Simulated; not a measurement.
# Sb2O: a trial structure relaxed

The task: take a trial cell of Sb2O to zero force and stress.

Method: DFT PBE, scalar-relativistic, plane waves, PAW.

### 1 The system as given

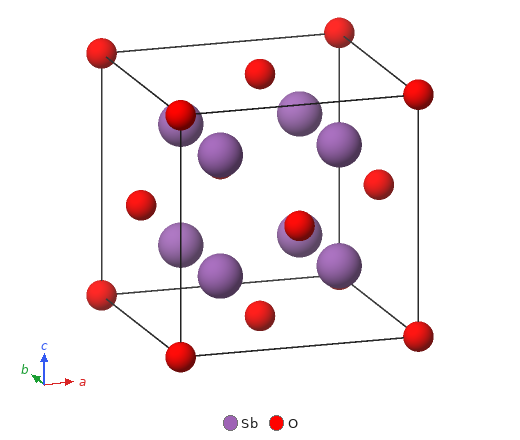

Start, viewed slightly off an axis; antimony purple, oxygen red. Atoms on the faces are drawn again on the opposite ones. The cell drawn here is the conventional one.

Structure file:

```xyz
3
Lattice="0.0000 3.2154 3.2154 3.2154 0.0000 3.2154 3.2154 3.2154 0.0000" Properties=species:S:1:pos:R:3 pbc="T T T"
Sb    1.6077    1.6077    1.6077
Sb    4.8231    4.8231    4.8231
O     0.0000    0.0000    0.0000
```

The cell is invented: species swapped into a database cell of In2Pt (Fm-3m, No. 225), with Sb on the In sites and O on the Pt sites. The dimensions are guesses.

### 2 A first look at the guess

The input, input.yaml:

```yaml
crystal:
  lattice:
    - [0.0, 3.21537582, 3.21537582]
    - [3.21537582, 0.0, 3.21537582]
    - [3.21537582, 3.21537582, 0.0]
  atoms:
    - { symbol: Sb, position: [0.25, 0.25, 0.25] }
    - { symbol: Sb, position: [0.75, 0.75, 0.75] }
    - { symbol: O, position: [0.0, 0.0, 0.0] }
basis:
  ecutwfc: 420
kpoints:
  mp_grid: { grid: [6, 6, 6] }
hamiltonian:
  xc: pbe
scf:
  occupations: { method: gaussian, width: 0.1 }
  lower_state_search: "off"
output:
  forces: true
  stress: true
  eigenvalues: true
```

Launch:

```sh
$ dft run input.yaml --threads 1 --pin off --max-ram 2560MiB --backend cpu --events-out ev --progress --plain --runs-dir out
```

What it wrote, shortened:

```text
[...]
SCF converged after 7 iterations
Free energy (F): -13533.023724 eV
[...]
E sigma→0 (E₀):  -13533.012084 eV
Entropy (-TS):   -0.023281 eV (-7.760 meV/atom)
Fermi energy:    9.533723 eV
[...]
--- Forces (eV/Å), atoms counted from 1 ---
  atom   1  Sb     0.00000000     0.00000000     0.00000000
  atom   2  Sb     0.00000000     0.00000000     0.00000000
  atom   3  O     -0.00000000     0.00000000    -0.00000000
[...]
--- Stress (GPa, compression-positive) ---
       -4.914932      -0.000000      -0.000000
        0.000000      -4.914932       0.000000
       -0.000000      -0.000000      -4.914932
  P = ⅓ Tr σ = -4.9149 GPa (-49.149 kbar)
--- Band table (eV; the first three rows and the last of 16) ---
  k-point 0: bands = ["-19.8279", "-19.8279", "-19.7616", "-19.7616", "-19.7616", "-19.6992", "-19.6992", "-19.6992", "-19.6576", "-19.6576", "-7.8209", "-1.0729", "4.2343", "6.5136", "6.5136", "6.5136", "7.9615", "7.9615", "7.9615", "12.8463", "12.8463", "12.8463"]
[...]
```

Wall time 1.2 s (1 thread of Arm Neoverse V2, shared host); peak memory 0.31 GiB.

From the probe: pressure -4.9 GPa, largest force 0.00 eV/Å, gap on this mesh none (metal). A guess like this is first relaxed loosely on the coarse mesh.

### 3 A loose first relaxation

Changes to input.yaml since step 2:

```diff
@@ -22 +22,6 @@
   eigenvalues: true
+relax:
+  adjacent_minimum: "off"
+  f_tol: 0.04
+  max_steps: 70
+  cell: { stress_tol: 0.4 }
```

Launch:

```sh
$ dft run input.yaml --threads 1 --pin off --max-ram 2560MiB --backend cpu --events-out ev --progress --plain --runs-dir out
```

What it wrote:

```text
Warning: RAYON_NUM_THREADS=1 ignored (pool sized by the plan → 1); use --threads N
Engine: dft, aarch64-unknown-linux-gnu
Pseudopotentials: kind: paw
Pseudopotential: Sb, paw, valence charge 15, recommended cutoff 420 eV (normal), Sb.paw
Pseudopotential: O, paw, valence charge 6, recommended cutoff 420 eV (normal), O.paw
Functional definition: PBE
  parameter kappa = 0.804
  parameter beta = 0.06672455060314922
  exchange = pbe_x(kappa = kappa, mu = beta*pi^2/3)
  correlation = pbe_c(beta = beta)
Crystal: 3 atoms, lattice volume = 66.485 Å³
Basis set: ecut = 420 eV, 1291 PW (Γ), exchange–correlation on 64×64×64 points (8 copies of the dense FFT grid, shifted against one another)
Bands: 22, of which v1, the nominal top of the filled ones, is band 18 counted from 1 (17 counted from 0)
Symmetry: 48 space group operations
Space group: Fm-3m (ITA 225), of the structure as read, at distance tolerance 4.1e-5 Å
k-points: 16 of 216
Non-local potential: Sb, projectors of the file, l = 0: 2, l = 1: 2, l = 2: 2, l = 3: 2
Non-local potential: O, projectors of the file, l = 0: 2, l = 1: 2, l = 2: 1
PAW form: soft (Blöchl's): semilocal exchange-correlation on the pseudo side does not see the compensation charge
PAW one-centre angular grid: Sb, 590 points (default); XC on 64 Gauss nodes
PAW one-centre angular grid: O, 110 points (default); XC on 64 Gauss nodes
Initial density: superposition of atomic densities (neutral atoms: chi_scale 0, normalization atom), corrected by the library's trained network
Initial wavefunctions: pseudopotential atomic-orbital guess
Functional: x = pbe(κ = 0.804, μ = 0.2195149727645171), c = pbe(β = 0.06672455060314922)
SCF iter   1: F=—  HF=-13533.025502 eV  |F-HF|=—  |Δ(HF+E_count)|=         —  Δρ=1.57e-3  dr2=2.64e-3  ethr=1.77e-3  ⟨swp⟩=5.8  Hψ=1624  notcnv=0
preconditioner: auto → Kerker (q_TF=auto, 2.463 Å⁻¹)  [metal: Δε(μ)=0.031 eV  Ē_g=8.342 eV  σ=0.100 eV  W_gap=0.17  n_scr=14 (ndim 8)  ℏωp=18.2 eV  f_vac=0.004  D(μ)=4.64/eV (n_scr^D=58)]
SCF iter   2: F=—  HF=-13533.023948 eV  |F-HF|=—  |Δ(HF+E_count)|=   1.55e-3  Δρ=9.09e-4  dr2=1.31e-3  ethr=7.32e-6  ⟨swp⟩=2.0  Hψ=681  notcnv=0
SCF iter   3: F=—  HF=-13533.023807 eV  |F-HF|=—  |Δ(HF+E_count)|=   1.42e-4  Δρ=5.21e-4  dr2=2.89e-4  ethr=3.65e-6  ⟨swp⟩=2.6  Hψ=655  notcnv=0
SCF iter   4: F=—  HF=-13533.023728 eV  |F-HF|=—  |Δ(HF+E_count)|=   7.85e-5  Δρ=2.99e-4  dr2=5.16e-5  ethr=8.04e-7  ⟨swp⟩=1.5  Hψ=360  notcnv=0
SCF iter   5: F=—  HF=-13533.023722 eV  |F-HF|=—  |Δ(HF+E_count)|=   6.36e-6  Δρ=7.19e-5  dr2=2.95e-6  ethr=1.43e-7  ⟨swp⟩=2.0  Hψ=642  notcnv=0
SCF iter   6: F=—  HF=-13533.023724 eV  |F-HF|=—  |Δ(HF+E_count)|=   2.10e-6  Δρ=2.81e-5  dr2=3.84e-7  ethr=8.20e-9  ⟨swp⟩=2.0  Hψ=466  notcnv=0
SCF iter   7: F=-13533.023724 eV  HF=-13533.023724 eV  |F-HF|=4.77e-8  |Δ(HF+E_count)|=   1.61e-7  Δρ=1.16e-5  dr2=5.00e-8  ethr=2.78e-10  ⟨swp⟩=5.6  Hψ=1372  notcnv=0
SCF 1 converged in 7 iterations: F = -13533.023724 eV  dr2 = 5.00e-8
relax step   1: F+E_penalty+E_count = -13533.02372424 eV  Δ(F+E_penalty+E_count) = +0.000e0 eV  max|allowed force component| = 1.002e-17 eV/Å  Δτ_max = 0.0000 Å  P = -4.915 GPa  Ω = 66.485 Å³  (7 SCF iters, dr2 threshold 1.00e-7 eV, accepted)
Crystal: 3 atoms, lattice volume = 57.228 Å³
Basis set: ecut = 420 eV, 1139 PW (Γ), exchange–correlation on 64×64×64 points (8 copies of the dense FFT grid, shifted against one another)
Initial density: handed on by an earlier stage of this run
Initial wavefunctions: those handed on with the density
iter 1 solved again at ethr=3.50e-5 eV; its pass at ethr=3.10e-3 eV (dr2=1.26e-2 eV) is discarded
SCF iter   1: F=—  HF=-13533.042455 eV  |F-HF|=—  |Δ(HF+E_count)|=         —  Δρ=3.59e-3  dr2=1.17e-2  ethr=3.50e-5  ⟨swp⟩=2.0  Hψ=2018  notcnv=0
preconditioner: auto → none  [insulator: Δε(μ)=0.136 eV  Ē_g=9.261 eV  σ=0.100 eV  W_gap=0.56  n_scr=14 (ndim 8)  ℏωp=19.6 eV  f_vac=0.000  D(μ)=2.42/eV (n_scr^D=14)  ε∞_Penn≈5.5]
SCF iter   2: F=—  HF=-13533.040685 eV  |F-HF|=—  |Δ(HF+E_count)|=   1.77e-3  Δρ=1.53e-3  dr2=1.80e-3  ethr=3.26e-5  ⟨swp⟩=1.0  Hψ=352  notcnv=0
SCF iter   3: F=—  HF=-13533.040729 eV  |F-HF|=—  |Δ(HF+E_count)|=   4.44e-5  Δρ=2.25e-4  dr2=1.77e-5  ethr=4.99e-6  ⟨swp⟩=2.0  Hψ=445  notcnv=0
SCF iter   4: F=—  HF=-13533.040740 eV  |F-HF|=—  |Δ(HF+E_count)|=   1.12e-5  Δρ=6.86e-5  dr2=2.28e-6  ethr=4.91e-8  ⟨swp⟩=2.5  Hψ=575  notcnv=0
iter 5 did not close the SCF: its close was put off for the readings that it lacked (scf_convergence_deferred on its scf_iter line)
SCF iter   5: F=-13533.040741 eV  HF=-13533.040741 eV  |F-HF|=1.46e-8  |Δ(HF+E_count)|=   1.04e-6  Δρ=5.02e-6  dr2=1.55e-8  ethr=6.35e-9  ⟨swp⟩=2.5  Hψ=558  notcnv=0
SCF iter   6: F=-13533.040741 eV  HF=-13533.040741 eV  |F-HF|=1.86e-10  |Δ(HF+E_count)|=   2.20e-9  Δρ=7.12e-7  dr2=1.16e-10  ethr=4.30e-11  ⟨swp⟩=1.7  Hψ=1082  notcnv=0
SCF 2 converged in 6 iterations: F = -13533.040741 eV  dr2 = 1.16e-10
relax step   2: F+E_penalty+E_count = -13533.04074142 eV  Δ(F+E_penalty+E_count) = -1.702e-2 eV  max|allowed force component| = 1.187e-16 eV/Å  Δτ_max = 0.0000 Å  P = +6.374 GPa  Ω = 57.228 Å³  energy of the carried Pulay correction = +1.413e-2 eV  (6 SCF iters, dr2 threshold 3.00e-7 eV, accepted)
Crystal: 3 atoms, lattice volume = 62.111 Å³
Basis set: ecut = 420 eV, 1243 PW (Γ), exchange–correlation on 64×64×64 points (8 copies of the dense FFT grid, shifted against one another)
iter 1 solved again at ethr=1.27e-5 eV; its pass at ethr=3.10e-3 eV (dr2=4.57e-3 eV) is discarded
SCF iter   1: F=—  HF=-13533.111118 eV  |F-HF|=—  |Δ(HF+E_count)|=         —  Δρ=2.02e-3  dr2=3.88e-3  ethr=1.27e-5  ⟨swp⟩=2.0  Hψ=2079  notcnv=0
preconditioner: auto → Kerker (q_TF=auto, 2.491 Å⁻¹)  [metal: Δε(μ)=0.045 eV  Ē_g=8.771 eV  σ=0.100 eV  W_gap=0.25  n_scr=14 (ndim 8)  ℏωp=18.8 eV  f_vac=0.000  D(μ)=4.12/eV (n_scr^D=58)]
SCF iter   2: F=—  HF=-13533.110883 eV  |F-HF|=—  |Δ(HF+E_count)|=   2.35e-4  Δρ=1.33e-3  dr2=1.79e-3  ethr=1.08e-5  ⟨swp⟩=1.0  Hψ=352  notcnv=0
SCF iter   3: F=—  HF=-13533.110661 eV  |F-HF|=—  |Δ(HF+E_count)|=   2.22e-4  Δρ=2.20e-4  dr2=2.57e-5  ethr=4.97e-6  ⟨swp⟩=2.0  Hψ=462  notcnv=0
SCF iter   4: F=—  HF=-13533.110667 eV  |F-HF|=—  |Δ(HF+E_count)|=   5.54e-6  Δρ=5.66e-5  dr2=1.67e-6  ethr=7.13e-8  ⟨swp⟩=2.6  Hψ=644  notcnv=0
iter 5 did not close the SCF: its close was put off for the readings that it lacked (scf_convergence_deferred on its scf_iter line)
SCF iter   5: F=-13533.110667 eV  HF=-13533.110667 eV  |F-HF|=3.87e-8  |Δ(HF+E_count)|=   4.12e-7  Δρ=1.61e-5  dr2=2.43e-7  ethr=4.63e-9  ⟨swp⟩=2.7  Hψ=653  notcnv=0
SCF iter   6: F=-13533.110667 eV  HF=-13533.110667 eV  |F-HF|=3.62e-10  |Δ(HF+E_count)|=   6.54e-8  Δρ=5.19e-6  dr2=3.39e-8  ethr=6.75e-10  ⟨swp⟩=2.9  Hψ=1188  notcnv=0
SCF 3 converged in 6 iterations: F = -13533.110667 eV  dr2 = 3.39e-8
relax step   3: F+E_penalty+E_count = -13533.11066748 eV  Δ(F+E_penalty+E_count) = -6.993e-2 eV  max|allowed force component| = 6.862e-17 eV/Å  Δτ_max = 0.0000 Å  P = -0.729 GPa  Ω = 62.111 Å³  energy of the carried Pulay correction = +6.422e-3 eV  (6 SCF iters, dr2 threshold 3.00e-7 eV, accepted)
Crystal: 3 atoms, lattice volume = 61.572 Å³
iter 1 solved again at ethr=3.46e-7 eV; its pass at ethr=3.10e-3 eV (dr2=1.25e-4 eV) is discarded
SCF iter   1: F=—  HF=-13533.112894 eV  |F-HF|=—  |Δ(HF+E_count)|=         —  Δρ=2.17e-4  dr2=5.32e-5  ethr=3.46e-7  ⟨swp⟩=2.9  Hψ=1940  notcnv=0
preconditioner: auto → Kerker (q_TF=auto, 2.495 Å⁻¹)  [metal: Δε(μ)=0.049 eV  Ē_g=8.812 eV  σ=0.100 eV  W_gap=0.27  n_scr=14 (ndim 8)  ℏωp=18.9 eV  f_vac=0.000  D(μ)=3.95/eV (n_scr^D=50)]
SCF iter   2: F=—  HF=-13533.112886 eV  |F-HF|=—  |Δ(HF+E_count)|=   7.09e-6  Δρ=1.41e-4  dr2=2.27e-5  ethr=1.48e-7  ⟨swp⟩=1.0  Hψ=352  notcnv=0
iter 3 did not close the SCF: its close was put off for the readings that it lacked (scf_convergence_deferred on its scf_iter line)
SCF iter   3: F=-13533.112883 eV  HF=-13533.112883 eV  |F-HF|=5.63e-8  |Δ(HF+E_count)|=   3.27e-6  Δρ=2.31e-5  dr2=2.76e-7  ethr=6.30e-8  ⟨swp⟩=2.3  Hψ=439  notcnv=0
iter 4 did not close the SCF: its close was put off for the readings that it lacked (scf_convergence_deferred on its scf_iter line)
SCF iter   4: F=-13533.112883 eV  HF=-13533.112883 eV  |F-HF|=4.22e-10  |Δ(HF+E_count)|=   9.33e-8  Δρ=5.20e-6  dr2=1.38e-8  ethr=7.67e-10  ⟨swp⟩=2.2  Hψ=572  notcnv=0
iter 5 did not close the SCF: its close was put off for the readings that it lacked (scf_convergence_deferred on its scf_iter line)
SCF iter   5: F=-13533.112883 eV  HF=-13533.112883 eV  |F-HF|=2.51e-10  |Δ(HF+E_count)|=   3.81e-9  Δρ=1.21e-6  dr2=1.32e-9  ethr=3.84e-11  ⟨swp⟩=2.5  Hψ=543  notcnv=0
SCF iter   6: F=-13533.112883 eV  HF=-13533.112883 eV  |F-HF|=3.82e-11  |Δ(HF+E_count)|=  3.82e-10  Δρ=4.29e-7  dr2=2.09e-10  ethr=3.67e-12  ⟨swp⟩=1.0  Hψ=880  notcnv=0
SCF 4 converged in 6 iterations: F = -13533.112883 eV  dr2 = 2.09e-10
relax step   4: F+E_penalty+E_count = -13533.11288325 eV  Δ(F+E_penalty+E_count) = -2.216e-3 eV  max|allowed force component| = 6.785e-17 eV/Å  Δτ_max = 0.0000 Å  P = -0.095 GPa  Ω = 61.572 Å³  energy of the carried Pulay correction = +7.243e-3 eV  (6 SCF iters, dr2 threshold 3.00e-7 eV, accepted)
Basis set: ecut = 420 eV, 1243 PW (Γ), exchange–correlation on 60×60×60 points (8 copies of the dense FFT grid, shifted against one another)
Initial wavefunctions: pseudopotential atomic-orbital guess (no wavefunctions were taken with the density)
iter 1 solved again at ethr=2.08e-7 eV; its pass at ethr=3.10e-3 eV (dr2=7.50e-5 eV) is discarded
SCF iter   1: F=—  HF=-13533.107901 eV  |F-HF|=—  |Δ(HF+E_count)|=         —  Δρ=3.02e-4  dr2=1.01e-5  ethr=2.08e-7  ⟨swp⟩=3.0  Hψ=2474  notcnv=0
preconditioner: auto → Kerker (q_TF=auto, 2.495 Å⁻¹)  [metal: Δε(μ)=0.050 eV  Ē_g=8.813 eV  σ=0.100 eV  W_gap=0.27  n_scr=14 (ndim 8)  ℏωp=18.9 eV  f_vac=0.000  D(μ)=3.96/eV (n_scr^D=50)]
SCF iter   2: F=—  HF=-13533.107922 eV  |F-HF|=—  |Δ(HF+E_count)|=   2.02e-5  Δρ=1.48e-4  dr2=1.75e-6  ethr=2.81e-8  ⟨swp⟩=2.0  Hψ=465  notcnv=0
SCF iter   3: F=—  HF=-13533.107924 eV  |F-HF|=—  |Δ(HF+E_count)|=   2.14e-6  Δρ=1.81e-5  dr2=5.09e-8  ethr=4.87e-9  ⟨swp⟩=2.0  Hψ=477  notcnv=0
iter 4 did not close the SCF: its close was put off for the readings that it lacked (scf_convergence_deferred on its scf_iter line)
SCF iter   4: F=-13533.107924 eV  HF=-13533.107924 eV  |F-HF|=9.35e-10  |Δ(HF+E_count)|=   7.23e-8  Δρ=1.30e-6  dr2=1.56e-9  ethr=1.41e-10  ⟨swp⟩=2.0  Hψ=476  notcnv=0
iter 5 did not close the SCF: its close was put off for the readings that it lacked (scf_convergence_deferred on its scf_iter line)
SCF iter   5: F=-13533.107924 eV  HF=-13533.107924 eV  |F-HF|=1.38e-10  |Δ(HF+E_count)|=  1.09e-10  Δρ=5.26e-7  dr2=2.23e-10  ethr=4.33e-12  ⟨swp⟩=3.0  Hψ=667  notcnv=0
SCF iter   6: F=-13533.107924 eV  HF=-13533.107924 eV  |F-HF|=3.64e-12  |Δ(HF+E_count)|=  6.37e-11  Δρ=1.06e-7  dr2=1.20e-11  ethr=1.00e-12  ⟨swp⟩=1.7  Hψ=1058  notcnv=0
SCF 5 converged in 6 iterations: F = -13533.107924 eV  dr2 = 1.20e-11
relax step   5: F+E_penalty+E_count = -13533.10792375 eV  Δ(F+E_penalty+E_count) = +4.960e-3 eV  max|allowed force component| = 6.708e-17 eV/Å  Δτ_max = 0.0000 Å  P = -0.230 GPa  Ω = 61.572 Å³  stress off target by 2.30e-1 GPa  SCF on the basis re-selected at this cell (its energy is not comparable with the rows above)  (6 SCF iters)
basis re-selected at this cell: Δ(F+E_penalty+E_count) = +4.960e-3 eV, ΔP = -0.134 GPa vs the last step (what re-selecting the basis moved, of the pressure what is left beyond the Pulay correction that the steps carried, after the strain that the cell walked since its last selection, with what the two solves' SCF thresholds leave and, on support functions, any second-order correction that the steps lacked; it is no measure of the basis error at this ecutwfc). The dense FFT grid was sized anew with the basis: this SCF ran on 30×30×30 points, the steps before it on 32×32×32, so part of this shift can come from that change (see relax.cell in the input reference). This SCF's stress stands 2.30e-1 GPa from its target on what of the cell is left free (relax.cell.stress_tol is 4.00e-1 GPa) and its largest allowed force component is 6.71e-17 eV/Å (relax.f_tol is 4.00e-2 eV/Å): within both
SCF converged after 6 iterations
Free energy (F): -13533.107924 eV
Harris-Foulkes:  -13533.107924 eV  (|F-HF|=3.64e-12)
Internal energy: -13533.088124 eV  (E = F + TS)
E sigma→0 (E₀):  -13533.098024 eV
Entropy (-TS):   -0.019799 eV (-6.600 meV/atom)
Fermi energy:    10.709812 eV
--- Per-component energies (eV) ---
  E_band       = -298.638845
  E_kinetic    = 584.460671
  E_local      = -3208.911442  (includes V_loc(G=0)·N_el)
  E_nonlocal   = 771.167631
  E_hartree    = 1429.713233
  E_xc         = -349.759982
  E_vxc        = -285.368974  (∫ρ·V_xc dr)
  E_paw        = -9305.518227  (= ΣΔE_a)
  E_vpaw       = -1019.415302  (= ΣTr[D̂ρ^β])
  E_aug_tail   = 0.002299  (compensation charges beyond the density's cutoff)
  E_ewald      = -3454.242308
  E_smearing   = -0.019799  (= −TS)
  E_closure    = 0.000000  (closes the sum)
  Σ components = -13533.107924   (vs F -13533.107924, Δ=0.00e0)
--- Forces (eV/Å), atoms counted from 1 ---
  atom   1  Sb     0.00000000     0.00000000     0.00000000
  atom   2  Sb    -0.00000000    -0.00000000    -0.00000000
  atom   3  O      0.00000000    -0.00000000    -0.00000000
  max |Σ_I F_I| component: 2.08e-17 eV/Å
--- Stress (GPa, compression-positive) ---
       -0.229757      -0.000000      -0.000000
       -0.000000      -0.229757       0.000000
       -0.000000      -0.000000      -0.229757
  P = ⅓ Tr σ = -0.2298 GPa (-2.298 kbar)
--- Band table (eV; the first three rows and the last of 16) ---
  k-point 0: bands = ["-18.6964", "-18.6964", "-18.6120", "-18.6120", "-18.6120", "-18.5283", "-18.5283", "-18.5283", "-18.4743", "-18.4743", "-7.0827", "-0.1273", "5.8423", "7.3408", "7.3408", "7.3408", "9.0005", "9.0005", "9.0005", "14.2225", "14.2225", "14.2225"]
  k-point 1: bands = ["-18.6818", "-18.6818", "-18.6068", "-18.6059", "-18.6059", "-18.5337", "-18.5334", "-18.5334", "-18.4894", "-18.4894", "-7.0073", "-0.0694", "4.6133", "7.0889", "7.0889", "7.4101", "9.4044", "9.4044", "10.4461", "13.4563", "13.4563", "13.6906"]
  k-point 2: bands = ["-18.6418", "-18.6418", "-18.5919", "-18.5896", "-18.5896", "-18.5490", "-18.5477", "-18.5477", "-18.5306", "-18.5306", "-6.8491", "0.1959", "2.7484", "6.7744", "6.7744", "8.3635", "9.9286", "9.9286", "11.2970", "12.7305", "12.7305", "13.1708"]
  k-point 15: bands = ["-18.6665", "-18.6323", "-18.6081", "-18.5814", "-18.5672", "-18.5649", "-18.5541", "-18.5438", "-18.5348", "-18.5036", "-6.6688", "0.7611", "1.9322", "4.9509", "7.1235", "7.3585", "8.9464", "10.1422", "11.5107", "13.3370", "15.9825", "16.6600"]
--- Relaxed structure (4 steps of the walk, 4 accepted, 1 SCFs on fresh bases) ---
  F+E_penalty+E_count = -13533.10792375 eV   max|allowed force component| = 6.708e-17 eV/Å   (the final SCF, on the basis selected at the relaxed cell)
  cell:  # Å, volume = 61.5724 Å³
    - [-1.7196880611022619e-34, 3.1341415775742285, 3.1341415775742285]
    - [3.1341415775742285, -5.923369988241125e-34, 3.1341415775742285]
    - [3.1341415775742285, 3.1341415775742285, -9.171669659212063e-34]
  atoms:
    - { symbol: Sb, position: [0.25, 0.25, 0.25] }
    - { symbol: Sb, position: [0.7500000000000001, 0.7500000000000001, 0.7500000000000001] }
    - { symbol: O, position: [3.269470562196098e-35, 1.6680441701374193e-35, -1.532858825353245e-35] }
```

Wall time 6.2 s (1 thread of Arm Neoverse V2, shared host); peak memory 0.32 GiB.

Relaxation path:

```csv
step,E - E(step 1) (eV/cell),largest force component (eV/Å),pressure (GPa),volume (Å³)
1,0.0000,0.0000,-4.91,66.49
2,-0.0170,0.0000,6.37,57.23
3,-0.0869,0.0000,-0.73,62.11
4,-0.0892,0.0000,-0.10,61.57
5,-0.0842,0.0000,-0.23,61.57
```

Step 1 is the start. Step 5 repeats the geometry before it on a plane-wave basis chosen anew for that cell, so its energy need not be comparable with the rows above.

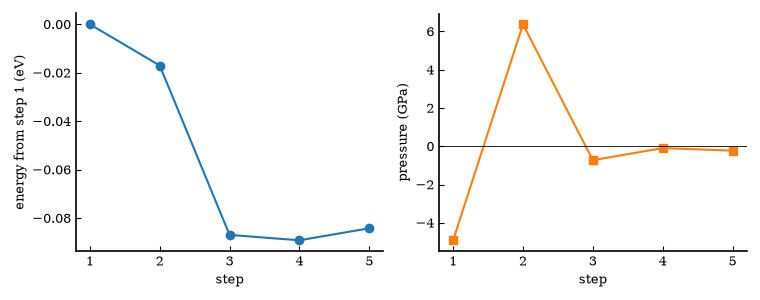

Energy and pressure along the relaxation.

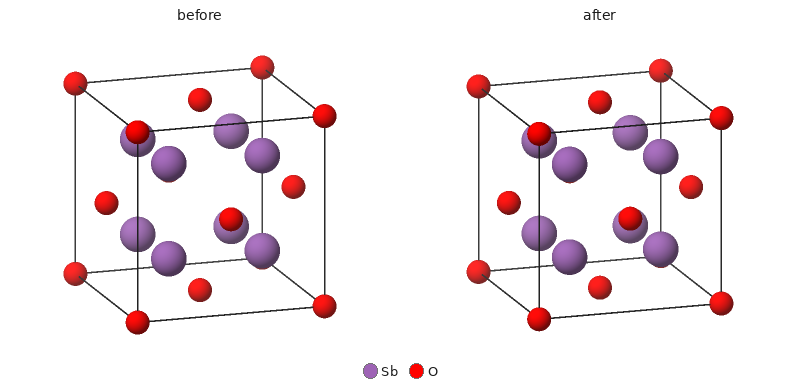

The structure before (left) and after (right) the relaxation, drawn at the same scale.

Lengths and angles in the start's conventional setting:

|  | before | after | change |
| --- | --- | --- | --- |
| a (Å) | 6.431 | 6.268 | -2.5 % |
| b (Å) | 6.431 | 6.268 | -2.5 % |
| c (Å) | 6.431 | 6.268 | -2.5 % |
| volume (Å³/atom) | 22.16 | 20.52 | -7.4 % |
| shortest distance (Å) | 2.785 | 2.714 | -2.5 % |
| space group (0.01 Å) | Fm-3m | Fm-3m | same |

The run keeps the 48 symmetry operations of the start, so it could not have lowered the symmetry.

(Continued in part 2 of 2.)
